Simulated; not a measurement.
## BPd3C (built on the sites of a database entry of AlPt3C): a soft mode frozen in

Which phase does BPd3C (built on the sites of a database entry of AlPt3C) fall into along its unstable mode, and how much energy does it gain?

Main program and level: unnamed code; DFT PBEsol, scalar-relativistic, plane waves, PAW.

The structure was built from a prototype and need not be the compound's stable phase.

### Step 1. Starting point

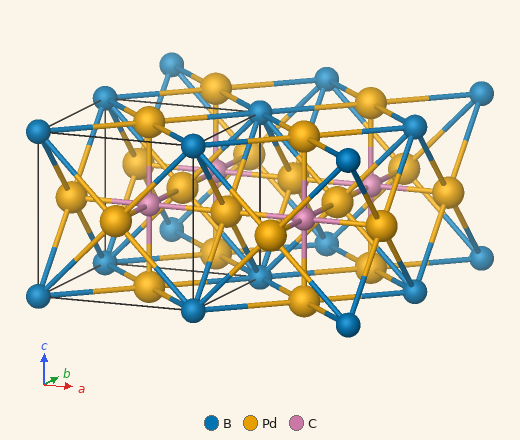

The cell as given, slightly off an axis (boron blue, palladium orange, carbon pink). 2×2×1 cells are drawn. Some periodic images of atoms are drawn too.

### Step 2. Response at finite wavevector

The cell comes from relaxations at this level that are not shown. Stability and thermal properties need the whole zone. Linear response on a 2×2×2 q mesh gives force constants as far as a supercell of that size would.

The input, input.yaml:

```yaml
crystal:
  lattice:
    - [4.0038716247, 0.0, 0.0]
    - [0.0, 4.0038716247, 0.0]
    - [0.0, 0.0, 4.0038716247]
  atoms:
    - { symbol: B, position: [0.0, 0.0, 0.0] }
    - { symbol: Pd, position: [0.0, 0.5, 0.5] }
    - { symbol: Pd, position: [0.5, 0.0, 0.5] }
    - { symbol: Pd, position: [0.5, 0.5, 0.0] }
    - { symbol: C, position: [0.5, 0.5, 0.5] }
kpoints:
  mp_grid: { grid: [8, 8, 8] }
hamiltonian:
  xc: pbesol
scf:
  occupations: { method: methfessel_paxton, width: 0.15 }
output:
  eigenvalues: true
phonons:
  method: dfpt
  qmesh: [2, 2, 2]
  temperatures: { t_max: 1000, t_step: 50 }
  qpath:
    path:
      - [[0.0, 0.0, 0.0], [0.0, 0.5, 0.0], [0.5, 0.5, 0.0], [0.0, 0.0, 0.0], [0.5, 0.5, 0.5], [0.0, 0.5, 0.0]]
      - [[0.5, 0.5, 0.5], [0.5, 0.5, 0.0]]
    npoints: 10
```

On the command line:

```sh
dft run input.yaml --threads 8 --pin off --max-ram 14336MiB --backend cpu --events-out ev --progress --plain --runs-dir out
```

Numbers of over 12 decimals in the logs are rounded to 6 here.

Log:

```text
Engine: dft, aarch64-unknown-linux-gnu
Pseudopotentials: kind: paw
Pseudopotential: B, paw, valence charge 3, recommended cutoff 420 eV (normal), B.paw
Pseudopotential: Pd, paw, valence charge 18, recommended cutoff 420 eV (normal), Pd.paw
Pseudopotential: C, paw, valence charge 4, recommended cutoff 420 eV (normal), C.paw
Functional definition: PBEsol
  exchange = pbesol_x
  correlation = pbesol_c
Crystal: 5 atoms, lattice volume = 64.186 Å³
Basis set: ecut = 420 eV, 1237 PW (Γ), exchange–correlation on 54×54×54 points (8 copies of the dense FFT grid, shifted against one another)
Bands: 37, of which v1, the nominal top of the filled ones, is band 31 counted from 1 (30 counted from 0)
Symmetry: 48 space group operations
k-points: 35 of 512
Non-local potential: B, projectors of the file, l = 0: 2, l = 1: 2, l = 2: 1
Non-local potential: Pd, projectors of the file, l = 0: 2, l = 1: 2, l = 2: 2, l = 3: 1
Non-local potential: C, projectors of the file, l = 0: 2, l = 1: 2, l = 2: 1
PAW form: soft (Blöchl's): semilocal exchange-correlation on the pseudo side does not see the compensation charge
PAW frozen core: B, regenerated for the run's functional, and the local potential with it (the file was generated under x = pbe(κ = 0.804, μ = 0.219515), c = pbe(β = 0.066725))
PAW frozen core: Pd, regenerated for the run's functional, and the local potential with it (the file was generated under x = pbe(κ = 0.804, μ = 0.219515), c = pbe(β = 0.066725))
PAW frozen core: C, regenerated for the run's functional, and the local potential with it (the file was generated under x = pbe(κ = 0.804, μ = 0.219515), c = pbe(β = 0.066725))
PAW one-centre angular grid: B, 110 points (default); XC on 64 Gauss nodes
PAW one-centre angular grid: Pd, 590 points (default); XC on 64 Gauss nodes
PAW one-centre angular grid: C, 110 points (default); XC on 64 Gauss nodes
Initial density: superposition of atomic densities (neutral atoms: chi_scale 0, normalization atom), corrected by the library's trained network
Initial wavefunctions: pseudopotential atomic-orbital guess
Functional: x = pbesol(κ = 0.804, μ = 0.123457), c = pbesol(β = 0.046)
SCF iter   1: F=—  HF=-21114.768589 eV  |F-HF|=—  |Δ(HF+E_count)|=         —  Δρ=1.22e-2  dr2=1.20e-1  ethr=1.77e-3  ⟨swp⟩=5.0  Hψ=4912  notcnv=0
preconditioner: auto → Kerker (q_TF=auto, 2.705 Å⁻¹)  [metal: Δε(μ)=0.052 eV  Ē_g=7.855 eV  σ=0.150 eV  W_gap=0.28  n_scr=18 (ndim 8)  ℏωp=28.2 eV  f_vac=0.000  D(μ)=3.15/eV (n_scr^D=26)]
SCF iter   2: F=—  HF=-21114.748699 eV  |F-HF|=—  |Δ(HF+E_count)|=   1.99e-2  S|Δr|=    0.00e0  Δρ=6.81e-3  dr2=4.10e-2  ethr=1.97e-4  ⟨swp⟩=1.0  Hψ=1575  notcnv=0
SCF iter   3: F=—  HF=-21114.738737 eV  |F-HF|=—  |Δ(HF+E_count)|=   9.96e-3  S|Δr|=    0.00e0  Δρ=7.69e-4  dr2=2.61e-4  ethr=6.72e-5  ⟨swp⟩=2.0  Hψ=1776  notcnv=0
SCF iter   4: F=—  HF=-21114.738691 eV  |F-HF|=—  |Δ(HF+E_count)|=   4.55e-5  S|Δr|=    0.00e0  Δρ=2.64e-4  dr2=5.01e-5  ethr=4.27e-7  ⟨swp⟩=2.1  Hψ=1989  notcnv=0
SCF iter   5: F=—  HF=-21114.738683 eV  |F-HF|=—  |Δ(HF+E_count)|=   8.36e-6  S|Δr|=    0.00e0  Δρ=5.59e-5  dr2=1.62e-6  ethr=8.22e-8  ⟨swp⟩=2.4  Hψ=1840  notcnv=0
SCF iter   6: F=—  HF=-21114.738690 eV  |F-HF|=—  |Δ(HF+E_count)|=   6.98e-6  S|Δr|=    0.00e0  Δρ=1.48e-5  dr2=2.08e-7  ethr=2.66e-9  ⟨swp⟩=2.0  Hψ=1619  notcnv=0  defer=1
SCF iter   7: F=—  HF=-21114.738690 eV  |F-HF|=—  |Δ(HF+E_count)|=   1.95e-8  S|Δr|=    0.00e0  Δρ=3.29e-6  dr2=6.20e-9  ethr=3.40e-10  ⟨swp⟩=1.7  Hψ=1510  notcnv=0  defer=1
SCF iter   8: F=—  HF=-21114.738690 eV  |F-HF|=—  |Δ(HF+E_count)|=  2.69e-10  S|Δr|=    0.00e0  Δρ=5.64e-7  dr2=1.38e-10  ethr=1.02e-11  ⟨swp⟩=1.6  Hψ=1435  notcnv=0  defer=1
SCF iter   9: F=-21114.738690 eV  HF=-21114.738690 eV  |F-HF|=1.09e-11  |Δ(HF+E_count)|=  1.09e-11  S|Δr|=    0.00e0  Δρ=1.04e-7  dr2=7.14e-12  ethr=1.00e-12  ⟨swp⟩=9.4  Hψ=6035  notcnv=0
SCF 1 converged in 9 iterations: F = -21114.738690 eV  dr2 = 7.14e-12
  greatest PAW one-centre occupation: 0.999 electrons in one spin orbital (limit 2), on the Pd atom at site 2 (counted from 0), in its partial waves of l = 0
phonons: the bands overlap, so this run is a metal and interpolates without the dipole-dipole term. If the crystal is really an insulator or semiconductor, its LO-TO splitting is missing
NSCF: frozen V_eff on 35 k-points
WARN: eigensolver did not converge (k=4): 1 band(s) unlocked after 20 sweeps at ethr=1.36e-12 eV (storage-precision floor; scheduled 1.00e-12 eV) (lowest unlocked band 36, counted from 0; max residual 4.67e-6 eV among the unlocked bands, 4.67e-6 eV over every band; other slots of this pass that fall short are told together in one closing line; warning suppressed until the next SCF loop or pass starts)
NSCF: frozen V_eff on 125 k-points
DFPT response loops at q = (0, 0, 0) (fractional): preconditioner auto → Kerker (q_TF=auto, 2.705 Å⁻¹) (partly filled bands, converged f_vac=0.000); β = 1.00, the filter's whole step (`scf.mixing.beta` (0.50) is not read by the response loops under this deck's `scf.mixing.preconditioner`; to damp them name `kerker` or `kerker_dos`, under which they read `scf.mixing.beta`, and type it under 1.00, their step now; both keys bind the ground state too); Broyden in place of MSR1
NSCF: frozen V_eff on 250 k-points
DFPT response loops at q = (0, 0, -0.5) (fractional): mixed as the last ones told, above
NSCF: frozen V_eff on 250 k-points
DFPT response loops at q = (0, -0.5, -0.5) (fractional): mixed as the last ones told, above
NSCF: frozen V_eff on 250 k-points
DFPT response loops at q = (-0.5, -0.5, -0.5) (fractional): mixed as the last ones told, above
SCF converged after 9 iterations
Stability not checked: this state was not tested for a lower state beside it, because cold or Methfessel-Paxton smearing, or corrected tetrahedra, fill the levels in a way that the test cannot read (fill_not_monotonic; see scf.lower_state_search)
Free energy (F): -21114.738690 eV
Harris-Foulkes:  -21114.738690 eV  (|F-HF|=1.09e-11)
Internal energy: -21114.742141 eV  (E = F + TS)
E sigma→0 (E₀):  -21114.739553 eV
Entropy (-TS):   0.003451 eV (0.690 meV/atom)
Fermi energy:    16.123938 eV
--- Per-component energies (eV) ---
  E_band       = -595.536762
  E_kinetic    = 1664.957786
  E_local      = -6972.479147  (includes V_loc(G=0)·N_el)
  E_nonlocal   = 699.129395
  E_hartree    = 2867.990008
  E_xc         = -578.723481
  E_vxc        = -725.825512  (∫ρ·V_xc dr)
  E_paw        = -11224.935390  (= ΣΔE_a)
  E_vpaw       = -997.300174  (= ΣTr[D̂ρ^β])
  E_aug_tail   = 0.000637  (compensation charges beyond the density's cutoff)
  E_ewald      = -7571.625333
  E_core_change = 0.943384  (= ΣΔE_core)
  E_smearing   = 0.003451  (= −TS)
  E_closure    = 0.000000  (closes the sum)
  Σ components = -21114.738690   (vs F -21114.738690, Δ=0.00e0)
--- Band table (eV; the first three rows and the last of 35) ---
  k-point 0: bands = [... 27 lower, 15.0689, 15.0689, 15.0689, 15.2073, 16.8770, 16.8770, 16.8770, 17.0067, ... 2 higher]
  k-point 1: bands = [... 27 lower, 15.0691, 15.1081, 15.2592, 15.2592, 16.4705, 17.0806, 17.0806, 17.7518, ... 2 higher]
  k-point 2: bands = [... 27 lower, 14.8288, 15.0696, 15.7065, 15.7065, 16.6550, 17.5778, 17.5778, 18.3793, ... 2 higher]
  k-point 34: bands = [... 27 lower, 14.1610, 14.9808, 14.9808, 14.9808, 15.5653, 18.4970, 18.4970, 18.4970, ... 2 higher]
--- Phonons (Γ-DFPT): 4 representative perturbations + reference (Σ response iterations 14) ---
  ASR residual: 6.262e-5 → 0.000e0 eV/Å²; symmetrization residual: 4.958e-6 eV/Å²
  ASR residual per site (eV/Å²): 1.85e-5 6.26e-5 6.26e-5 6.26e-5 2.98e-5
  Γ frequencies (cm⁻¹): -294.90 -294.90 -294.90 -98.08 -98.08 -98.08 0.00 0.00 0.00 57.09 57.09 57.09 453.38 453.38 453.38
--- Phonons (arbitrary-q DFPT): 4 irreducible q on the 2×2×2 mesh ---
  q = [0.0000, 0.0000, 0.0000] (star 1, of the zone-centre solve; hermiticity 5.14e-7, symmetrization 1.16e-12): -294.90 -294.90 -294.90 -98.08 -98.08 -98.08 -0.00 -0.00 0.00 57.09 57.09 57.09 453.38 453.38 453.38
  q = [0.0000, 0.0000, -0.5000] (star 3, 9 solved perturbations in 975 linear systems a pass and spin channel, the states on 125 of 512 k-point pairs; hermiticity 4.79e-7, symmetrization 5.40e-12): -280.51 -280.51 -161.07 -126.96 -103.05 -103.05 -102.56 -79.90 -79.90 99.92 99.92 219.64 458.88 458.88 688.29
  q = [0.0000, -0.5000, -0.5000] (star 3, 9 solved perturbations in 975 linear systems a pass and spin channel, the states on 125 of 512 k-point pairs; hermiticity 3.61e-7, symmetrization 5.26e-12): -272.50 -237.59 -237.59 -135.14 -116.44 -114.56 -114.56 -57.74 -57.74 128.41 191.02 257.74 466.33 704.40 704.40
  q = [-0.5000, -0.5000, -0.5000] (star 1, 4 solved perturbations in 350 linear systems a pass and spin channel, the states on 125 of 512 k-point pairs; hermiticity 7.03e-9, symmetrization 5.00e-12): -252.92 -252.92 -252.92 -119.25 -119.25 -119.25 107.46 107.46 107.46 188.13 188.13 305.64 712.03 712.03 712.03
  sum rule: each row above includes the acoustic sum rule's correction from the zone centre's row sums; it moved no ω² by more than (0.82 cm⁻¹)²
  mesh force constants: q→R imaginary residual 3.77e-18; ASR residual 6.262e-5 → 0.000e0 eV/Å²; symmetrization residual 2.842e-14 eV/Å²
  interpolated dispersion: 62 rows × 15 modes
  density of states and harmonic sums: on the 16×16×16 q-mesh, interpolated from the force constants of a 2×2×2 supercell (no non-analytic term)
  largest difference from the sums on the solved wave vectors: F 5.22e-3 eV, S 6.56e-6 and C_V 1.29e-5 eV/K
  zero-point energy: 0.143847 eV/cell   skipped modes (ω ≤ 0): 1390, of them read as no rigid motion or as one in doubt: 1387 (8.514e0 modes/cell left out, lowest -294.90 cm⁻¹)   left out of the sums: 5.68e-1 of the cell's modes: C_V's classical limit lies that fraction below 3 k_B per atom; for a crystal, a wire or a layer, F and S can be off by more, and a phonons.interpolated_qmesh denser along its periods is the remedy for the sampling
```

The job ended after 91 s (8 threads of Arm Neoverse V2, shared host; peak memory 1.1 GiB).

The column dr2 measures how far the density is from self-consistency, as an energy; F and HF (Harris–Foulkes) agree once it is small.

This step gave:

| Quantity | Value |
| --- | --- |
| volume per atom | 12.84 Å³ |
| gap on the k-mesh | 0 eV |
| sum-rule residual before enforcement | 6.26e-5 eV/Å² |
| lowest frequency on the path | -294.9 cm⁻¹ |
| point group | m-3m |
| highest frequency on the path or at a solved wavevector | 712.0 cm⁻¹ |
| highest optical mode at the zone centre (no LO-TO term) | 453.4 cm⁻¹ |
| lowest optical zone-centre mode | -294.9 cm⁻¹ |
| lowest mode on the q mesh (acoustic modes at Γ apart) | -294.9 cm⁻¹ |

Frequencies (cm⁻¹) solved at each irreducible wavevector; negative means imaginary. Frequencies by wavevector, by row:

| q in reciprocal lattice units | star | mode 1 | mode 2 | mode 3 | mode 4 | mode 13 | mode 14 | mode 15 |
| --- | --- | --- | --- | --- | --- | --- | --- | --- |
| 0 0 0 | 1 | -294.9 | -294.9 | -294.9 | -98.1 | 453.4 | 453.4 | 453.4 |
| 0 0 -0.5 | 3 | -280.5 | -280.5 | -161.1 | -127 | 458.9 | 458.9 | 688.3 |
| 0 -0.5 -0.5 | 3 | -272.5 | -237.6 | -237.6 | -135.1 | 466.3 | 704.4 | 704.4 |
| -0.5 -0.5 -0.5 | 1 | -252.9 | -252.9 | -252.9 | -119.2 | 712 | 712 | 712 |

Interpolated from a 2×2×2 q mesh, rough between the solved points. Phonon branches along the path, in cm⁻¹:

| point | branch 1 | branch 2 | branch 3 | branch 4 | branch 12 | branch 13 | branch 14 | branch 15 |
| --- | --- | --- | --- | --- | --- | --- | --- | --- |
| Γ | -295 | -295 | -295 | -98 | 57 | 453 | 453 | 453 |
| X | -280 | -280 | -161 | -127 | 220 | 459 | 459 | 688 |
| M | -272 | -238 | -238 | -135 | 258 | 466 | 704 | 704 |
| Γ | -295 | -295 | -295 | -98 | 57 | 453 | 453 | 453 |
| R | -253 | -253 | -253 | -119 | 306 | 712 | 712 | 712 |
| X | -280 | -280 | -161 | -127 | 220 | 459 | 459 | 688 |
| jump to R | -253 | -253 | -253 | -119 | 306 | 712 | 712 | 712 |
| M | -272 | -238 | -238 | -135 | 258 | 466 | 704 | 704 |

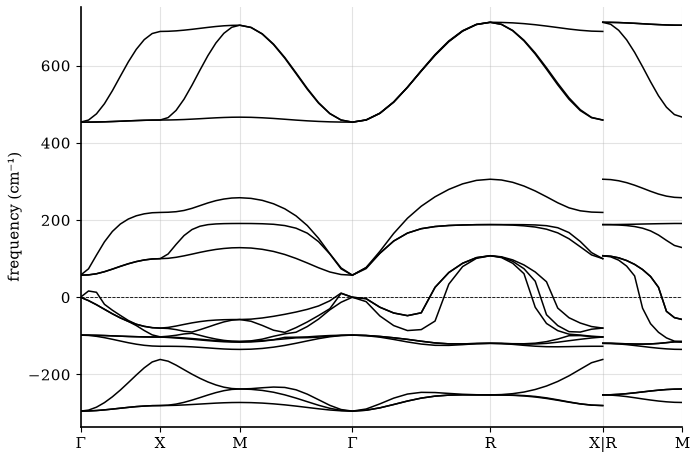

Phonon branches along the path.

Symmetry leaves 4 wavevectors to solve. The lowest mode among them, the acoustic zeros apart, lies at Γ and is imaginary, 294.9i cm⁻¹, so the energy falls along it.

### Step 3. The mode frozen in, largest atomic shift 0 Å

The mode followed lies at q = (0, 0, -0.5) with frequency 280.5i cm⁻¹ and is 2-fold degenerate, one of the unstable modes though not the softest. At small amplitude the distorted cell has space group no. 11 by a symmetry search on the positions. The undistorted cell that holds it gives the zero of energy on the same k mesh.

System of this step: BPd3C (built on the sites of a database entry of AlPt3C). It takes space group Pm-3m (No. 221, cubic). The conventional cell has a = 4.004 Å, b = 4.004 Å, c = 4.004 Å, α = 90.00°, β = 90.00°, γ = 90.00°. Nearest to B lie 12 Pd at 2.83 Å. Pd has 2 C at 2.00 Å and 8 Pd at 2.83 Å and 4 B at 2.83 Å nearest. Nearest to C lie 6 Pd at 2.00 Å. Farther neighbours are not listed.

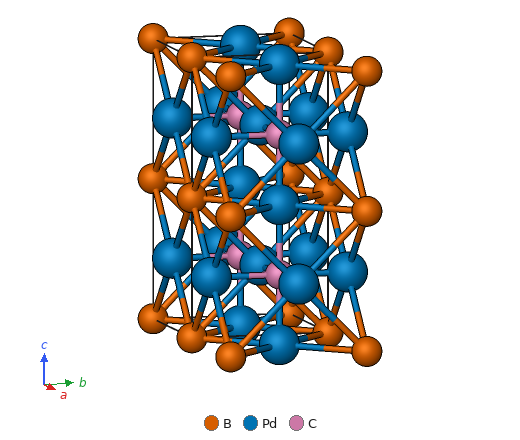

The cell of this step (boron orange, palladium blue, carbon pink). 2×1×1 cells are drawn. Some periodic images of atoms are drawn too.

The input, input.yaml:

```yaml
crystal:
  lattice:
    - [4.0038716247, 0.0, 0.0]
    - [0.0, 4.0038716247, 0.0]
    - [0.0, 0.0, 8.0077432494]
  atoms:
    - { symbol: B, position: [0.0, 0.0, 0.5] }
    - { symbol: B, position: [0.0, 0.0, 0.0] }
    - { symbol: Pd, position: [0.0, 0.5, 0.25] }
    - { symbol: Pd, position: [0.0, 0.5, 0.75] }
    - { symbol: Pd, position: [0.5, 0.0, 0.25] }
    - { symbol: Pd, position: [0.5, 0.0, 0.75] }
    - { symbol: Pd, position: [0.5, 0.5, 0.0] }
    - { symbol: Pd, position: [0.5, 0.5, 0.5] }
    - { symbol: C, position: [0.5, 0.5, 0.25] }
    - { symbol: C, position: [0.5, 0.5, 0.75] }
kpoints:
  mp_grid: { grid: [8, 8, 4] }
hamiltonian:
  xc: pbesol
scf:
  occupations: { method: methfessel_paxton, width: 0.15 }
output:
  forces: true
  stress: true
  eigenvalues: true
```

Log:

```text
[...]
Crystal: 10 atoms, lattice volume = 128.372 Å³
Basis set: ecut = 420 eV, 2475 PW (Γ), exchange–correlation on 54×54×108 points (8 copies of the dense FFT grid, shifted against one another)
Bands: 74, of which v1, the nominal top of the filled ones, is band 61 counted from 1 (60 counted from 0)
Symmetry: 32 space group operations
[...]
k-points: 45 of 256
[...]
k-point 0: bands = [... 57 lower, 15.0689, 15.0703, 15.2073, 16.2874, 16.2874, 16.8771, 16.8771, 16.8771, ... 9 higher]
  k-point 1: bands = [... 57 lower, 15.1081, 15.2592, 15.2592, 16.1226, 16.1226, 16.4706, 16.8565, 17.0807, ... 9 higher]
  k-point 2: bands = [... 57 lower, 15.0696, 15.7065, 15.7065, 15.7065, 15.7065, 16.6550, 16.6550, 17.5778, ... 9 higher]
  k-point 44: bands = [... 57 lower, 14.5530, 15.6067, 15.6067, 15.6067, 15.6067, 17.2018, 17.2018, 17.9799, ... 9 higher]
[key lines of the parts left out:]
SCF converged after 7 iterations
Free energy (F): -42229.477380 eV
Fermi energy:    16.123958 eV
P = ⅓ Tr σ = 0.0028 GPa (0.028 kbar)
```

It took 2.5 s on 8 threads; peak memory 0.84 GiB; 18 s of CPU time.

This step gave:

```
pressure                         : 0.002781 GPa
energy from the undistorted cell : 0 meV/atom
```

The run ends at a pressure of 0.00 GPa.

### Step 4. The mode frozen in, largest atomic shift 0.6 Å

The atoms are moved along the unstable eigenvector, the largest shift by 0.6 Å, with the cell fixed.

input.yaml, the sections that differ from step 3:

```yaml
crystal:
  lattice:
    - [4.0038716247, 0.0, 0.0]
    - [0.0, 4.0038716247, 0.0]
    - [0.0, 0.0, 8.0077432494]
  atoms:
    - { symbol: B, position: [0.1357425051, -0.0634860591, 0.5] }
    - { symbol: B, position: [-0.1357425051, 0.0634860591, 0.0] }
    - { symbol: Pd, position: [0.0, 0.5, 0.25] }
    - { symbol: Pd, position: [0.0, 0.5, 0.75] }
    - { symbol: Pd, position: [0.5, 0.0, 0.25] }
    - { symbol: Pd, position: [0.5, 0.0, 0.75] }
    - { symbol: Pd, position: [0.5104020457, 0.4951350177, 0.0] }
    - { symbol: Pd, position: [0.4895979543, 0.5048649823, 0.5] }
    - { symbol: C, position: [0.5, 0.5, 0.25] }
    - { symbol: C, position: [0.5, 0.5, 0.75] }
# kpoints, hamiltonian, scf, output: as in step 3
```

Log:

```text
[...]
Crystal: 10 atoms, lattice volume = 128.372 Å³
Basis set: ecut = 420 eV, 2475 PW (Γ), exchange–correlation on 54×54×108 points (8 copies of the dense FFT grid, shifted against one another)
Bands: 74, of which v1, the nominal top of the filled ones, is band 61 counted from 1 (60 counted from 0)
Symmetry: 4 space group operations
[...]
k-points: 102 of 256
[...]
k-point 0: bands = [... 57 lower, 15.0564, 15.0698, 15.0801, 16.1469, 16.2098, 16.6237, 16.8927, 17.0695, ... 9 higher]
  k-point 1: bands = [... 57 lower, 15.0567, 15.1098, 15.2006, 15.9832, 16.0498, 16.5163, 16.6310, 17.5957, ... 9 higher]
  k-point 2: bands = [... 57 lower, 15.0565, 15.5661, 15.5661, 15.6447, 15.6447, 16.5735, 16.5735, 18.0357, ... 9 higher]
  k-point 101: bands = [... 57 lower, 14.4381, 15.6503, 15.6503, 15.7145, 15.7145, 17.3670, 17.3670, 17.8742, ... 9 higher]
[key lines of the parts left out:]
SCF converged after 7 iterations
Free energy (F): -42230.414286 eV
Fermi energy:    16.180351 eV
P = ⅓ Tr σ = 3.4192 GPa (34.192 kbar)
```

Run time: 5.7 s. Hardware: 8 threads; peak memory 1.1 GiB.

Numbers from this step:

```yaml
pressure: 3.419 GPa
energy_from_the_undistorted_cell: -93.54 meV/atom
```

The energy, extrapolated to zero smearing, is -93.54 meV/atom against the undistorted cell.

The run ends at a pressure of 3.42 GPa, with forces up to 1.1 eV/Å.

### Step 5. Energy along the mode, all amplitudes (two of the runs are shown above)

An imaginary frequency means negative curvature, so the energy should fall and then rise again as anharmonic terms take over.

Numbers from this step:

```yaml
depth_at_the_lowest_point_sampled: 93.54 meV/atom
largest_atomic_shift_at_that_point: 0.6 Å
```

The energy from the parent by largest atomic shift:

```csv
largest atomic shift (Å),energy from the parent (meV/atom)
0.000,0
0.040,-0.529
0.080,-2.11
0.140,-6.42
0.220,-15.6
0.320,-32.0
0.450,-59.2
0.600,-93.5
```

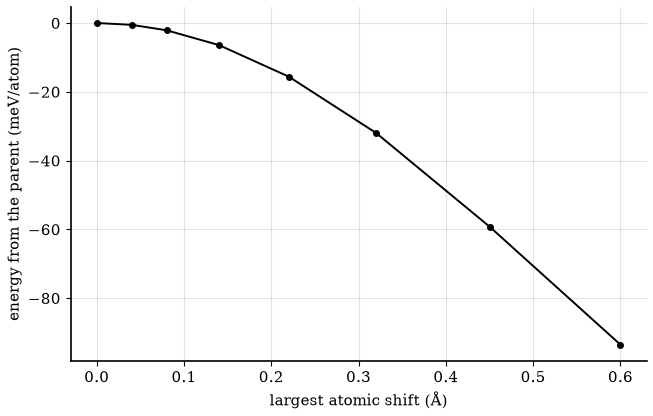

Energy from the parent, plotted against largest atomic shift.

Displacement at unit largest shift by atom:

```csv
atom,x (Å),y (Å),z (Å),size
B1,0.91,-0.42,0.00,1.00
B2,-0.91,0.42,0.00,1.00
Pd3,0.00,0.00,0.00,0.00
Pd4,0.00,0.00,0.00,0.00
Pd5,0.00,0.00,0.00,0.00
Pd6,0.00,0.00,0.00,0.00
Pd7,0.07,-0.03,0.00,0.08
Pd8,-0.07,0.03,0.00,0.08
C9,0.00,0.00,0.00,0.00
C10,0.00,0.00,0.00,0.00
```

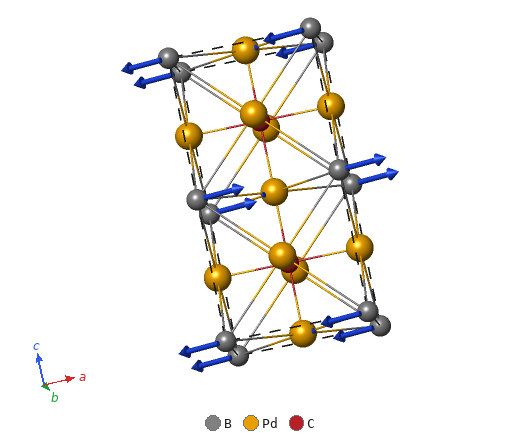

Displacement at unit largest shift as arrows, the longest 1.00 Å. Some periodic images of atoms are drawn too.

The lowest of the steps tried is the last one, at 0.6 Å, 93.5 meV/atom below the parent; the bottom of the well need not coincide with a step.

(Part 1 of 2 ends here.)

[Logs are printed without paths, hosts, clocks, repeated set-up lines and the standing remarks that a program may print on its own settings, such as how far it seeks lower states.]

[Hosts, paths, dates, database ids (printed as entryN), source tags and the programs' standing remarks are cut or masked in the printed files.]
